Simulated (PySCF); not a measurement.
# C2H4ClFGaN: NMR shifts and electronic excitations at several levels of theory

Aim: compute the NMR shifts and electronic excitations of C2H4ClFGaN (`CC#[N+][Ga@@H-]([F])[Cl]`) at several levels, and see how far they spread and what each costs.

Computed with PySCF 2.14.0, with density-fitted response routines of our own, on a single molecule in the gas phase. Atoms count from 0, in the outputs and in this text.

## 1. Starting geometry

10 atoms, charge 0, multiplicity 1; geometry from: GFN2-xTB. The atoms were then displaced at random by about 0.01 Å, so the start is not that level's minimum.

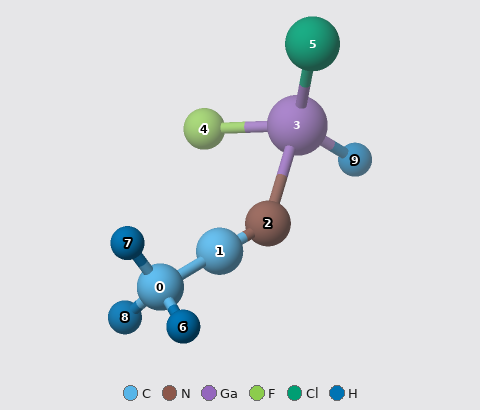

As it starts; carbon blue, nitrogen brown, gallium purple, fluorine green, chlorine teal, hydrogen blue, atoms numbered.

## 2. Geometry optimisation at PBE0-D3(BJ)/def2-SVP

The job: settings as JSON, then the geometry in Å.

```
{"job": {"xc": "PBE0", "basis": "def2-SVP", "d3": "d3bj", "grid": 1, "shake": 0.01, "kind": "geom"}, "charge": 0, "multiplicity": 1}
C     -2.072580    -0.243570     0.170790
C     -0.722130    -0.008160     0.443080
N      0.370680     0.164990     0.684330
Ga     2.366180     0.207470    -0.201320
F      1.864400    -1.127790    -1.282440
Cl     2.359740     2.098670    -1.073070
H     -2.698030     0.224970     0.949220
H     -2.320130     0.243940    -0.798550
H     -2.287210    -1.284500     0.133430
H      3.189500    -0.296940     0.953470
```

Command:

```
$ OMP_NUM_THREADS=1 python probes_run.py task.json out
```

This one command runs all jobs of the session in turn.

The log of the run:

```text
step   0  E = -2617.13824636  max force = 0.056771
step   1  E = -2617.14690472  max force = 0.004832
step   2  E = -2617.14712626  max force = 0.004241
step   3  E = -2617.14747457  max force = 0.003703
step   4  E = -2617.14770674  max force = 0.002796
step   5  E = -2617.14792335  max force = 0.002457
step   6  E = -2617.14815186  max force = 0.001749
step   7  E = -2617.14841325  max force = 0.002219
step   8  E = -2617.14848327  max force = 0.002323
step   9  E = -2617.14851264  max force = 0.001861
step  10  E = -2617.14851979  max force = 0.001746
step  11  E = -2617.14852193  max force = 0.001651
step  12  E = -2617.14852649  max force = 0.001603
step  13  E = -2617.14852969  max force = 0.001591
step  14  E = -2617.14852976  max force = 0.001604
step  15  E = -2617.14852910  max force = 0.001623
step  16  E = -2617.14852861  max force = 0.001634
step  17  E = -2617.14852837  max force = 0.001642
step  18  E = -2617.14852825  max force = 0.001645
step  19  E = -2617.14852820  max force = 0.001646
step  20  E = -2617.14852817  max force = 0.001647
step  21  E = -2617.14852813  max force = 0.001648
step  22  E = -2617.14852810  max force = 0.001649
step  23  E = -2617.14852807  max force = 0.001650
step  24  E = -2617.14852804  max force = 0.001652
step  25  E = -2617.14852801  max force = 0.001652
step  26  E = -2617.14852799  max force = 0.001652
step  27  E = -2617.14852798  max force = 0.001653
step  28  E = -2617.14852796  max force = 0.001653
step  29  E = -2617.14852795  max force = 0.001654
step  30  E = -2617.14852794  max force = 0.001654
step  31  E = -2617.14852793  max force = 0.001655
step  32  E = -2617.14852792  max force = 0.001655
step  33  E = -2617.14852792  max force = 0.001655
step  34  E = -2617.14852791  max force = 0.001655
step  35  E = -2617.14852791  max force = 0.001655
step  36  E = -2617.14852791  max force = 0.001656
step  37  E = -2617.14852791  max force = 0.001656
step  38  E = -2617.14852791  max force = 0.001655
step  39  E = -2617.14852791  max force = 0.001655
step  40  E = -2617.14852792  max force = 0.001656
step  41  E = -2617.14852792  max force = 0.001656
step  42  E = -2617.14852792  max force = 0.001656
step  43  E = -2617.14852793  max force = 0.001656
step  44  E = -2617.14852793  max force = 0.001656
step  45  E = -2617.14852794  max force = 0.001656
optimisation not converged
```

It took 7 min on 1 thread of Arm Neoverse N1, shared host; peak memory 0.52 GiB.

The steps of the relaxation: (not every step is listed)

| step | energy from step 0 (eV) | largest force component (eV/Å) |
| --- | --- | --- |
| 0 | 0.0000 | 2.9193 |
| 1 | -0.2356 | 0.2485 |
| 2 | -0.2416 | 0.2181 |
| 3 | -0.2511 | 0.1904 |
| 4 | -0.2574 | 0.1438 |
| 5 | -0.2633 | 0.1263 |
| 6 | -0.2695 | 0.0899 |
| 7 | -0.2767 | 0.1141 |
| 8 | -0.2786 | 0.1195 |
| 11 | -0.2796 | 0.0849 |
| 14 | -0.2798 | 0.0825 |
| 17 | -0.2798 | 0.0844 |
| 20 | -0.2798 | 0.0847 |
| 23 | -0.2798 | 0.0848 |
| 26 | -0.2798 | 0.0849 |
| 29 | -0.2798 | 0.0851 |
| 32 | -0.2798 | 0.0851 |
| 35 | -0.2798 | 0.0851 |
| 38 | -0.2798 | 0.0851 |
| 40 | -0.2798 | 0.0852 |
| 41 | -0.2798 | 0.0852 |
| 42 | -0.2798 | 0.0852 |
| 43 | -0.2798 | 0.0852 |
| 44 | -0.2798 | 0.0852 |
| 45 | -0.2798 | 0.0852 |

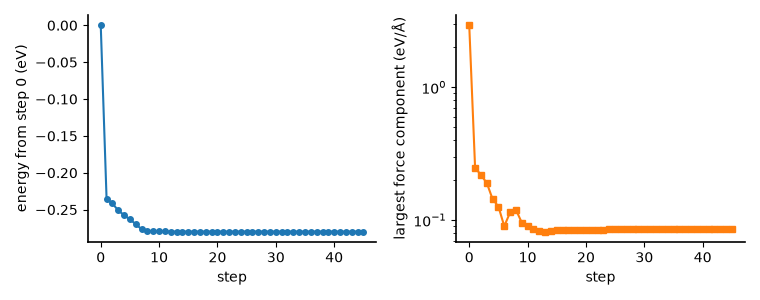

Energy and force, step by step.

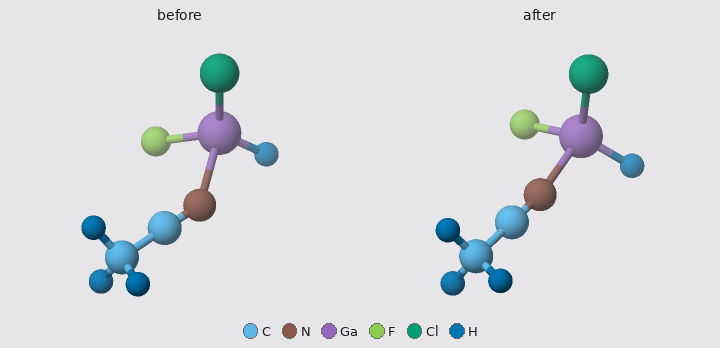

Before and after, at one scale.

Distances of close pairs at the start and the end, largest changes first:

| bond | before (Å) | after (Å) | change (Å) |
| --- | --- | --- | --- |
| Ga3–Cl5 | 2.082 | 2.172 | +0.090 |
| N2–Ga3 | 2.184 | 2.111 | -0.072 |
| Ga3–H9 | 1.505 | 1.554 | +0.049 |
| C0–C1 | 1.398 | 1.445 | +0.047 |
| C0–H8 | 1.063 | 1.099 | +0.036 |
| Ga3–F4 | 1.790 | 1.766 | -0.024 |
| C1–N2 | 1.132 | 1.151 | +0.018 |
| C0–H7 | 1.113 | 1.100 | -0.013 |

The final coordinates are the input of the step that follows.

The optimisation stopped before it met its thresholds, so this geometry is not quite a stationary point, and what follows inherits that.

| at the end point | value |
| --- | --- |
| point group (found at 0.08 Å tolerance) | C1 |
| rotational constants (GHz, main isotopes) | 2.722, 1.054, 0.854 |
| dipole moment (D) | 8.76 |

## 3. NMR shieldings: PBE0/6-31G*

The job: settings as JSON, then the geometry in Å.

```
{"job": {"kind": "nmr", "xc": "PBE0", "basis": "6-31G*", "pop": true}, "charge": 0, "multiplicity": 1}
C     -2.233987    -0.129944     0.132947
C     -0.791150    -0.074864     0.186891
N      0.357650    -0.016521     0.217666
Ga     2.450095     0.043199    -0.056785
F      2.459060    -1.164038    -1.345661
Cl     2.549475     2.071057    -0.828608
H     -2.659023     0.360830     1.019920
H     -2.584254     0.388189    -0.771442
H     -2.564804    -1.177715     0.101564
H      3.066873    -0.320672     1.322321
```

With the program's defaults for keys left out, this is: GIAO PBE0/6-31G* NMR shielding, non-relativistic, gas phase.

The log of the run:

```text
coarse grid: 44400 points
cycle   1  E = -2617.2628496398  dE = -3.549e-02  |g| = 8.728e-01  |ddm| = 3.166e+00
cycle   2  E = -2616.9593990932  dE =  3.035e-01  |g| = 1.610e+00  |ddm| = 1.972e+00
cycle   3  E = -2617.3951964834  dE = -4.358e-01  |g| = 1.796e-01  |ddm| = 1.309e+00
cycle   4  E = -2617.4007008988  dE = -5.504e-03  |g| = 7.738e-02  |ddm| = 2.067e-01
cycle   5  E = -2617.4013915482  dE = -6.906e-04  |g| = 4.883e-02  |ddm| = 7.660e-02
cycle   6  E = -2617.4018839540  dE = -4.924e-04  |g| = 4.859e-03  |ddm| = 3.407e-02
cycle   7  E = -2617.4018881869  dE = -4.233e-06  |g| = 1.536e-03  |ddm| = 4.955e-03
final grid: 91536 points
cycle   8  E = -2617.4018904113  dE =  1.812e-07  |g| = 1.948e-03  |ddm| = 3.099e-03
cycle   9  E = -2617.4018895333  dE =  8.780e-07  |g| = 2.924e-03  |ddm| = 3.700e-03
cycle  10  E = -2617.4018910248  dE = -1.491e-06  |g| = 6.291e-04  |ddm| = 2.281e-03
cycle  11  E = -2617.4018911032  dE = -7.846e-08  |g| = 1.028e-04  |ddm| = 4.325e-04
cycle  12  E = -2617.4018911054  dE = -2.181e-09  |g| = 7.980e-06  |ddm| = 8.057e-05
cycle  13  E = -2617.4018911054  dE = -2.638e-11  |g| = 2.933e-06  |ddm| = 7.936e-06
converged SCF energy = -2617.4018911054

GIAO shielding tensors (ppm)
atom      isotropic    diamagn.    paramagn.     s11        s22        s33       span
  0 C      193.354     251.581     -58.227    184.852    185.031    210.177     25.325
  1 C       86.655     266.743    -180.088    -10.298     -8.015    278.279    288.577
  2 N       49.313     327.487    -278.174    -92.568    -87.040    327.547    420.115
  3 Ga    1721.987    2641.582    -919.595   1519.310   1772.848   1873.802    354.491
  4 F      330.447     468.497    -138.050    262.029    334.938    394.373    132.344
  5 Cl     971.341    1148.044    -176.704    880.013    959.448   1074.562    194.548
  6 H       30.041      27.596       2.445     25.365     28.138     36.620     11.255
  7 H       29.872      28.004       1.868     25.066     28.453     36.097     11.031
  8 H       30.002      27.734       2.268     25.265     28.194     36.547     11.282
  9 H       26.654      27.562      -0.907     20.075     20.527     39.360     19.284
```

Wall time 19 s (1 thread of Arm Neoverse N1, shared host); peak memory 0.61 GiB.

The references, computed at this level on geometries of the same kind, shield at (ppm): 1H TMS 31.96, 13C TMS 194.1, 19F CFCl3 198.9, 15N NH3 259.4, 71Ga GaH4- 1880, 35Cl HCl 930. Their shielding less the atom's gives the shift. The references are single molecules in the gas phase, so shifts against H2O, NH3, PH3, H3PO4 or CFCl3 are not on the usual liquid scales and can be off by tens of ppm. Shifts against hydride references such as AlH4− lie on their own scale. Atoms listed in one row are averaged.

| atoms | environment | σ (ppm) | δ (ppm) |
| --- | --- | --- | --- |
| C1 | nitrilium-type carbon | 86.7 | 107.5 |
| C0 | methyl carbon α to a nitrile | 193.4 | 0.8 |
| H9 | hydrogen on a Ga bonded to Cl, F, N | 26.65 | 5.31 |
| H6, H7, H8 | hydrogen on a methyl carbon α to a nitrile | 29.97 | 1.99 |
| N2 | donor nitrogen of a Lewis adduct | 49.3 | 210.1 |
| Ga3 | Ga bonded to Cl, F, N, H | 1722 | 158 |
| F4 | fluorine bonded to Ga | 330.4 | -131.5 |
| Cl5 | chlorine bonded to Ga | 971 | -42 |

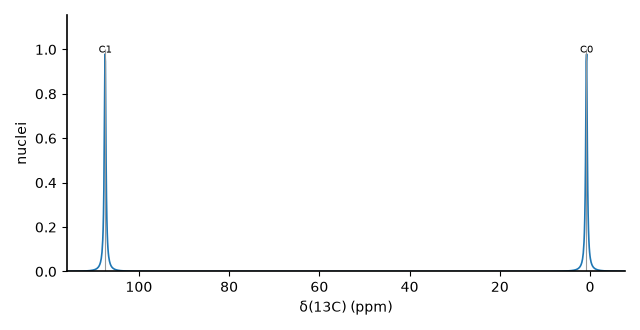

13C lines at the computed shifts, without couplings. Lines are broadened to a width of 0.43 ppm (Lorentzian).

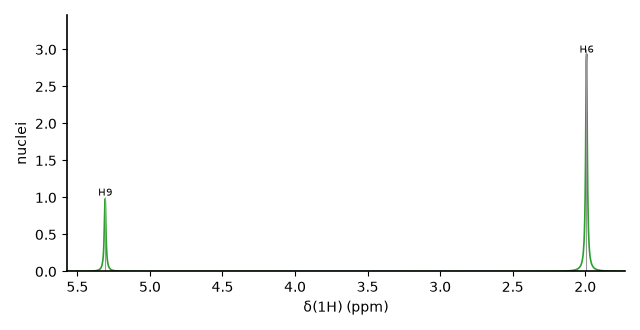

1H lines at the computed shifts, without couplings. Lines are broadened to a width of 0.01 ppm (Lorentzian).

The run also stored atomic charges by several schemes (e):

| atoms | Mulliken | IAO | Hirshfeld | ESP fit |
| --- | --- | --- | --- | --- |
| C0 | -0.61 | -0.46 | -0.04 | -0.66 |
| C1 | 0.39 | 0.27 | 0.18 | 0.58 |
| N2 | -0.29 | -0.16 | -0.09 | -0.39 |
| Ga3 | 0.35 | 0.80 | 0.38 | 0.55 |
| F4 | -0.46 | -0.55 | -0.32 | -0.35 |
| Cl5 | -0.23 | -0.38 | -0.27 | -0.33 |

Hirshfeld charges:

| atom | value (e) |
| --- | --- |
| C0 | -0.04 |
| C1 | 0.18 |
| N2 | -0.09 |
| Ga3 | 0.38 |
| F4 | -0.32 |
| Cl5 | -0.27 |
| H6 | 0.09 |
| H7 | 0.09 |
| H8 | 0.09 |
| H9 | -0.10 |

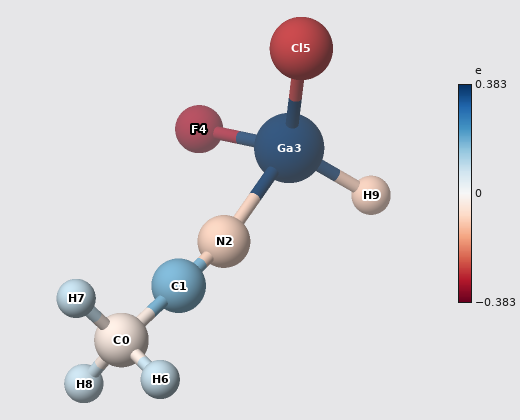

Hirshfeld charges, as colours on the atoms.

Mayer bond orders: C0–C1 1.02, C1–N2 2.66, N2–Ga3 0.43, Ga3–F4 0.92, Ga3–Cl5 1.05.

## 4. Nuclear shieldings: PBE0/def2-SVP

Settings changed since step 3:

```diff
@@ -1,2 +1,2 @@
-{"job": {"kind": "nmr", "xc": "PBE0", "basis": "6-31G*", "pop": true}, "charge": 0, "multiplicity": 1}
+{"job": {"kind": "nmr", "xc": "PBE0", "basis": "def2-SVP", "pop": true}, "charge": 0, "multiplicity": 1}
 C     -2.233987    -0.129944     0.132947
```

Method: GIAO PBE0/def2-SVP NMR shielding, non-relativistic, gas phase.

The log of the run:

```text
coarse grid: 44400 points
cycle   1  E = -2617.0078811206  dE = -1.020e-01  |g| = 8.526e-01  |ddm| = 3.338e+00
cycle   2  E = -2616.7239797660  dE =  2.839e-01  |g| = 1.552e+00  |ddm| = 1.882e+00
cycle   3  E = -2617.1357003998  dE = -4.117e-01  |g| = 1.748e-01  |ddm| = 1.250e+00
cycle   4  E = -2617.1406476788  dE = -4.947e-03  |g| = 8.024e-02  |ddm| = 1.941e-01
cycle   5  E = -2617.1415336218  dE = -8.859e-04  |g| = 4.664e-02  |ddm| = 7.717e-02
cycle   6  E = -2617.1419727697  dE = -4.391e-04  |g| = 4.347e-03  |ddm| = 3.238e-02
cycle   7  E = -2617.1419760324  dE = -3.263e-06  |g| = 1.323e-03  |ddm| = 4.445e-03
final grid: 91536 points
cycle   8  E = -2617.1419943607  dE =  5.994e-08  |g| = 1.598e-03  |ddm| = 2.559e-03
cycle   9  E = -2617.1419938483  dE =  5.124e-07  |g| = 2.305e-03  |ddm| = 2.804e-03
cycle  10  E = -2617.1419947534  dE = -9.052e-07  |g| = 5.262e-04  |ddm| = 1.737e-03
cycle  11  E = -2617.1419948077  dE = -5.431e-08  |g| = 8.713e-05  |ddm| = 3.674e-04
cycle  12  E = -2617.1419948093  dE = -1.543e-09  |g| = 9.690e-06  |ddm| = 6.850e-05
cycle  13  E = -2617.1419948093  dE = -1.137e-11  |g| = 2.881e-06  |ddm| = 8.526e-06
converged SCF energy = -2617.1419948093

GIAO shielding tensors (ppm)
atom      isotropic    diamagn.    paramagn.     s11        s22        s33       span
  0 C      195.276     250.391     -55.115    187.683    187.901    210.244     22.561
  1 C       82.608     279.756    -197.149    -15.719    -13.309    276.852    292.571
  2 N       44.046     324.236    -280.190    -99.809    -94.637    326.584    426.393
  3 Ga    1696.088    2637.852    -941.764   1442.321   1751.067   1894.876    452.556
  4 F      350.207     471.431    -121.224    286.167    358.183    406.270    120.103
  5 Cl     971.808    1147.650    -175.842    876.664    964.018   1074.743    198.079
  6 H       29.417      27.770       1.647     24.550     27.233     36.469     11.919
  7 H       29.252      28.730       0.521     24.246     27.534     35.974     11.728
  8 H       29.367      28.057       1.309     24.430     27.228     36.442     12.012
  9 H       26.714      27.474      -0.760     20.275     20.810     39.056     18.781
```

Run time: 19 s. Hardware: 1 thread of Arm Neoverse N1, shared host; peak memory 0.7 GiB.

In short: δ C1 111.1, C0 -1.6, N2 225.8, Ga3 124, H9 4.63, H6 2.00 ppm (means over like atoms).

## 5. Nuclear shieldings: PBE0/def2-TZVP

Settings changed since step 4:

```diff
@@ -1,2 +1,2 @@
-{"job": {"kind": "nmr", "xc": "PBE0", "basis": "def2-SVP", "pop": true}, "charge": 0, "multiplicity": 1}
+{"job": {"kind": "nmr", "xc": "PBE0", "basis": "def2-TZVP", "pop": true}, "charge": 0, "multiplicity": 1}
 C     -2.233987    -0.129944     0.132947
```

Level: GIAO PBE0/def2-TZVP NMR shielding, non-relativistic, gas phase.

The log of the run:

```text
coarse grid: 44400 points
cycle   1  E = -2617.6689364976  dE = -4.973e-02  |g| = 1.027e+00  |ddm| = 2.538e+00
cycle   2  E = -2617.3448358840  dE =  3.241e-01  |g| = 1.820e+00  |ddm| = 1.507e+00
cycle   3  E = -2617.8115799076  dE = -4.667e-01  |g| = 2.351e-01  |ddm| = 9.595e-01
cycle   4  E = -2617.8191833203  dE = -7.603e-03  |g| = 8.666e-02  |ddm| = 1.602e-01
cycle   5  E = -2617.8199433411  dE = -7.600e-04  |g| = 5.827e-02  |ddm| = 6.199e-02
cycle   6  E = -2617.8205805535  dE = -6.372e-04  |g| = 5.109e-03  |ddm| = 2.746e-02
cycle   7  E = -2617.8205854893  dE = -4.936e-06  |g| = 2.131e-03  |ddm| = 4.892e-03
final grid: 91536 points
cycle   8  E = -2617.8204046089  dE =  6.526e-09  |g| = 2.494e-03  |ddm| = 3.198e-03
cycle   9  E = -2617.8204034883  dE =  1.121e-06  |g| = 3.611e-03  |ddm| = 3.148e-03
cycle  10  E = -2617.8204054621  dE = -1.974e-06  |g| = 8.602e-04  |ddm| = 1.880e-03
cycle  11  E = -2617.8204056055  dE = -1.434e-07  |g| = 1.450e-04  |ddm| = 4.554e-04
cycle  12  E = -2617.8204056093  dE = -3.798e-09  |g| = 1.930e-05  |ddm| = 7.814e-05
cycle  13  E = -2617.8204056094  dE = -4.866e-11  |g| = 4.767e-06  |ddm| = 1.045e-05
converged SCF energy = -2617.8204056094

GIAO shielding tensors (ppm)
atom      isotropic    diamagn.    paramagn.     s11        s22        s33       span
  0 C      186.132     242.345     -56.213    177.689    177.957    202.750     25.061
  1 C       65.633     275.207    -209.574    -41.567    -38.988    277.453    319.020
  2 N       25.086     316.200    -291.114   -127.981   -121.927    325.166    453.147
  3 Ga    1594.963    2640.962   -1045.999   1366.883   1638.080   1779.926    413.043
  4 F      359.124     467.412    -108.288    301.303    373.884    402.186    100.883
  5 Cl     960.536    1148.438    -187.902    862.697    950.253   1068.658    205.962
  6 H       29.446      27.430       2.016     24.692     27.380     36.267     11.575
  7 H       29.312      27.681       1.631     24.456     27.736     35.744     11.287
  8 H       29.407      27.476       1.931     24.604     27.376     36.242     11.638
  9 H       26.566      27.175      -0.608     20.337     20.798     38.564     18.227
```

Wall time 49 s (1 thread of Arm Neoverse N1, shared host); peak memory 1 GiB.

In short: δ C1 121.0, C0 0.5, N2 240.8, Ga3 151, H9 4.91, H6 2.09 ppm (means over like atoms).

## 6. NMR shieldings: PBE0/cc-pVDZ

Settings changed since step 5:

```diff
@@ -1,2 +1,2 @@
-{"job": {"kind": "nmr", "xc": "PBE0", "basis": "def2-TZVP", "pop": true}, "charge": 0, "multiplicity": 1}
+{"job": {"kind": "nmr", "xc": "PBE0", "basis": "cc-pVDZ", "pop": true}, "charge": 0, "multiplicity": 1}
 C     -2.233987    -0.129944     0.132947
```

Level: GIAO PBE0/cc-pVDZ NMR shielding, non-relativistic, gas phase.

The log of the run:

```text
coarse grid: 44400 points
cycle   1  E = -2617.5687805161  dE = -1.130e-02  |g| = 7.583e-01  |ddm| = 5.821e+00
cycle   2  E = -2617.3041717478  dE =  2.646e-01  |g| = 1.440e+00  |ddm| = 3.598e+00
cycle   3  E = -2617.6868399562  dE = -3.827e-01  |g| = 1.384e-01  |ddm| = 2.190e+00
cycle   4  E = -2617.6905378912  dE = -3.698e-03  |g| = 7.634e-02  |ddm| = 3.871e-01
cycle   5  E = -2617.6915640175  dE = -1.026e-03  |g| = 4.144e-02  |ddm| = 1.401e-01
cycle   6  E = -2617.6919179034  dE = -3.539e-04  |g| = 2.944e-03  |ddm| = 5.590e-02
cycle   7  E = -2617.6919203268  dE = -2.423e-06  |g| = 8.057e-04  |ddm| = 7.517e-03
final grid: 91536 points
cycle   8  E = -2617.6919190721  dE = -8.117e-08  |g| = 8.194e-04  |ddm| = 3.347e-03
cycle   9  E = -2617.6919189959  dE =  7.620e-08  |g| = 1.065e-03  |ddm| = 3.329e-03
cycle  10  E = -2617.6919192288  dE = -2.329e-07  |g| = 2.102e-04  |ddm| = 1.803e-03
cycle  11  E = -2617.6919192379  dE = -9.051e-09  |g| = 6.016e-05  |ddm| = 3.127e-04
cycle  12  E = -2617.6919192386  dE = -7.412e-10  |g| = 1.063e-05  |ddm| = 7.694e-05
converged SCF energy = -2617.6919192386

GIAO shielding tensors (ppm)
atom      isotropic    diamagn.    paramagn.     s11        s22        s33       span
  0 C      195.896     249.291     -53.394    187.509    187.829    212.351     24.842
  1 C       83.758     273.635    -189.877    -14.441    -12.085    277.800    292.241
  2 N       45.412     328.895    -283.483    -98.198    -92.933    327.366    425.564
  3 Ga    1753.875    2639.383    -885.508   1567.620   1790.961   1903.043    335.423
  4 F      346.661     470.233    -123.572    283.475    357.440    399.068    115.593
  5 Cl     973.118    1148.678    -175.561    882.277    963.280   1073.796    191.519
  6 H       29.310      27.404       1.906     24.556     27.221     36.153     11.597
  7 H       29.144      28.269       0.875     24.245     27.530     35.657     11.412
  8 H       29.260      27.679       1.581     24.433     27.218     36.129     11.696
  9 H       26.559      27.776      -1.217     20.080     20.582     39.015     18.935
```

It took 21 s on 1 thread of Arm Neoverse N1, shared host; peak memory 0.71 GiB.

This run: δ C1 113.0, C0 0.9, N2 227.7, Ga3 138, H9 4.73, H6 2.05 ppm (means over like atoms).

## 7. Shielding tensors: PBE0/cc-pVTZ

Settings changed since step 6:

```diff
@@ -1,2 +1,2 @@
-{"job": {"kind": "nmr", "xc": "PBE0", "basis": "cc-pVDZ", "pop": true}, "charge": 0, "multiplicity": 1}
+{"job": {"kind": "nmr", "xc": "PBE0", "basis": "cc-pVTZ", "pop": true}, "charge": 0, "multiplicity": 1}
 C     -2.233987    -0.129944     0.132947
```

With the program's defaults for keys left out, this is: GIAO PBE0/cc-pVTZ NMR shielding, non-relativistic, gas phase.

The log of the run:

```text
coarse grid: 44400 points
cycle   1  E = -2617.7193044289  dE = -5.006e-02  |g| = 8.653e-01  |ddm| = 7.892e+00
cycle   2  E = -2617.4352679277  dE =  2.840e-01  |g| = 1.591e+00  |ddm| = 8.504e+00
cycle   3  E = -2617.8464601051  dE = -4.112e-01  |g| = 1.929e-01  |ddm| = 5.227e+00
cycle   4  E = -2617.8521377300  dE = -5.678e-03  |g| = 7.949e-02  |ddm| = 8.255e-01
cycle   5  E = -2617.8529175523  dE = -7.798e-04  |g| = 5.396e-02  |ddm| = 1.970e-01
cycle   6  E = -2617.8534570591  dE = -5.395e-04  |g| = 3.952e-03  |ddm| = 7.576e-02
cycle   7  E = -2617.8534604859  dE = -3.427e-06  |g| = 1.531e-03  |ddm| = 1.688e-02
final grid: 91536 points
cycle   8  E = -2617.8533184325  dE = -9.775e-08  |g| = 1.774e-03  |ddm| = 8.543e-03
cycle   9  E = -2617.8533181008  dE =  3.317e-07  |g| = 2.308e-03  |ddm| = 9.578e-03
cycle  10  E = -2617.8533191271  dE = -1.026e-06  |g| = 3.360e-04  |ddm| = 5.248e-03
cycle  11  E = -2617.8533191475  dE = -2.042e-08  |g| = 7.848e-05  |ddm| = 8.122e-04
cycle  12  E = -2617.8533191487  dE = -1.147e-09  |g| = 2.122e-05  |ddm| = 1.776e-04
cycle  13  E = -2617.8533191488  dE = -8.595e-11  |g| = 4.515e-06  |ddm| = 5.228e-05
converged SCF energy = -2617.8533191488

GIAO shielding tensors (ppm)
atom      isotropic    diamagn.    paramagn.     s11        s22        s33       span
  0 C      187.229     243.524     -56.295    178.721    178.989    203.976     25.255
  1 C       67.774     275.189    -207.415    -38.328    -35.727    277.377    315.705
  2 N       28.482     318.471    -289.989   -122.926   -116.981    325.352    448.278
  3 Ga    1648.900    2638.501    -989.602   1436.729   1688.216   1821.754    385.026
  4 F      351.023     466.297    -115.274    290.726    361.041    401.302    110.576
  5 Cl     962.040    1147.440    -185.399    864.806    947.535   1073.780    208.974
  6 H       29.214      28.146       1.068     24.383     27.061     36.199     11.816
  7 H       29.077      28.471       0.606     24.149     27.412     35.670     11.521
  8 H       29.175      28.237       0.938     24.299     27.054     36.173     11.874
  9 H       26.520      27.239      -0.719     20.247     20.695     38.619     18.372
```

Run time: 58 s. Hardware: 1 thread of Arm Neoverse N1, shared host; peak memory 1 GiB.

This run: δ C1 119.5, C0 0.1, N2 238.3, Ga3 153, H9 4.77, H6 2.14 ppm (means over like atoms).

[end of part 1 of 2]
